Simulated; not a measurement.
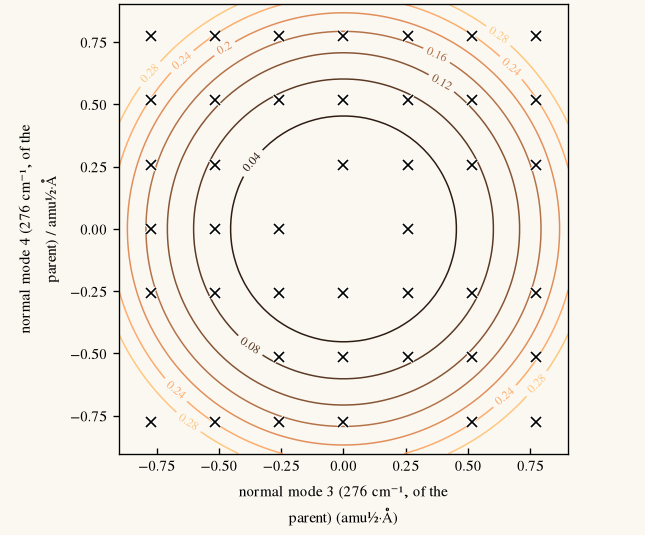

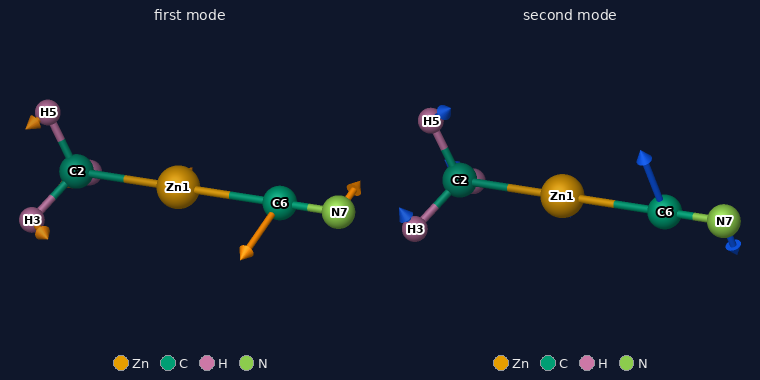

Energy landscape of C2H3NZn, charge +1, spin multiplicity 2. 
- First axis: normal mode 3 (276 cm⁻¹, of the parent). Second axis: normal mode 4 (276 cm⁻¹, of the parent).
- Nothing is relaxed (straight displacements along the two mass-weighted modes).
- The scan uses a 15 × 15 grid. At 42 points there is no value.
- Points are written as (first, second).
- Energies: eV, counted from the lowest grid point.
- Near the degeneracy a single determinant is a rough description. In part of the range the unrestricted reference is strongly spin-contaminated.
- These are results of an electronic-structure code, UHF/def2-SVP, not measurements.

The picture shows contour lines labelled in eV (none above 0.28), crosses at grid points without a value. Between grid points the surface is interpolated. The second picture is the structure at the lowest point

> What does the map say about the system?

The lowest grid point is at (0.000 amu½·Å, 0.000 amu½·Å). No other kind of well shows on this grid. The highest grid point, (0.902 amu½·Å, 0.902 amu½·Å), lies 0.509 eV above the lowest.

Grid values (eV):

```csv
"second ↓, first →",−0.902,−0.773,−0.644,−0.516,−0.387,−0.258,−0.129,0.000,0.129,0.258,0.387,0.516,0.644,0.773,0.902
0.902,0.509,0.429,0.363,0.311,0.271,0.242,0.226,0.220,0.226,0.242,0.271,0.311,0.363,0.429,0.509
0.773,0.429,–,0.288,–,0.198,–,0.156,–,0.156,–,0.198,–,0.288,–,0.429
0.644,0.363,0.288,0.226,0.177,0.140,0.115,0.100,0.095,0.100,0.115,0.140,0.177,0.226,0.288,0.363
0.516,0.311,–,0.177,–,0.095,–,0.059,–,0.059,–,0.095,–,0.177,–,0.311
0.387,0.271,0.198,0.140,0.095,0.063,0.042,0.031,0.028,0.031,0.042,0.063,0.095,0.140,0.198,0.271
0.258,0.242,–,0.115,–,0.042,0.024,0.014,–,0.014,–,0.042,–,0.115,–,0.242
0.129,0.226,0.156,0.100,0.059,0.031,0.014,0.005,0.003,0.005,0.014,0.031,0.059,0.100,0.156,0.226
0.000,0.220,–,0.095,–,0.028,–,0.003,0.000,0.003,–,0.028,0.055,0.095,0.150,0.220
−0.129,0.226,0.156,0.100,0.059,0.031,0.014,0.005,0.003,0.005,0.014,0.031,0.059,0.100,0.156,0.226
−0.258,0.242,–,0.115,–,0.042,–,0.014,–,0.014,–,0.042,–,0.115,–,0.242
−0.387,0.271,0.198,0.140,0.095,0.063,0.042,0.031,0.028,0.031,0.042,0.063,0.095,0.140,0.198,0.271
−0.516,0.311,0.237,0.177,0.130,0.095,–,0.059,–,0.059,–,0.095,–,0.177,–,0.311
−0.644,0.363,0.288,0.226,0.177,0.140,0.115,0.100,0.095,0.100,0.115,0.140,0.177,0.226,0.288,0.363
−0.773,0.429,–,0.288,–,0.198,–,0.156,–,0.156,0.171,0.198,–,0.288,–,0.429
−0.902,0.509,0.429,0.363,0.311,0.271,0.242,0.226,0.220,0.226,0.242,0.271,0.311,0.363,0.429,0.509
```

The whole map (183 points run) took 71 min on 1 thread of Arm Neoverse N1, with other jobs on the host.
